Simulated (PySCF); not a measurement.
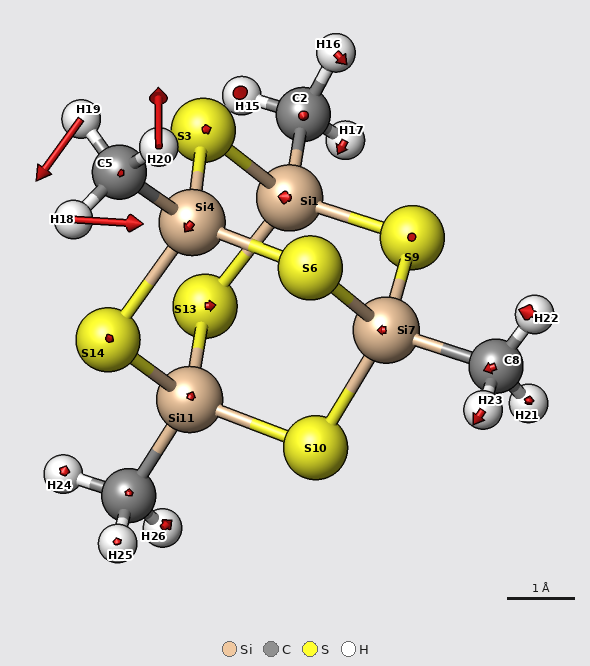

A relaxation of C₄H₁₂S₆Si₄. The starting structure is drawn; red arrows show the displacements, magnified 2 times. The two geometries are superimposed by the best rigid fit.

Style: ball-and-stick. Shown at a tilt.

The start comes from GFN2-xTB. Its atoms were then displaced at random by about 0.03 Å.

The calculation used PBE0-D3(BJ)/def2-SVP geometry optimisation, gas phase (PySCF). 

Q: Atoms of which element are displaced furthest, and by how much?

A: Hydrogen: up to 0.63 Å, against 0.11 Å for silicon.

Q: Describe the change and its energy.

A: After 11 geometry steps the energy has fallen by 95.0 kJ/mol. The atom that moves furthest after the best rigid fit is an H atom (0.63 Å). Largest moves by element: H 0.63 Å, Si 0.11 Å, C 0.11 Å, S 0.09 Å. Among the contacts that change: S–Si 2.280 → 2.146 Å, S–Si 2.256 → 2.146 Å, C–H 1.019 → 1.101 Å, S–Si 2.224 → 2.147 Å. Bond angles that change, for instance: S–Si–S 104.5° → 112.1°, H–C–H 101.7° → 109.1°, C–Si–S 112.6° → 106.6°. Among other motions, torsion angles change about C–Si by about 35°.

The PBE0-D3(BJ)/def2-SVP geometry optimisation behind this (26 atoms in its input) took 5.6 min on 2 threads of AMD EPYC 9R45, with a peak memory of 3.4 GiB. The host was shared with other jobs, which can slow a run.
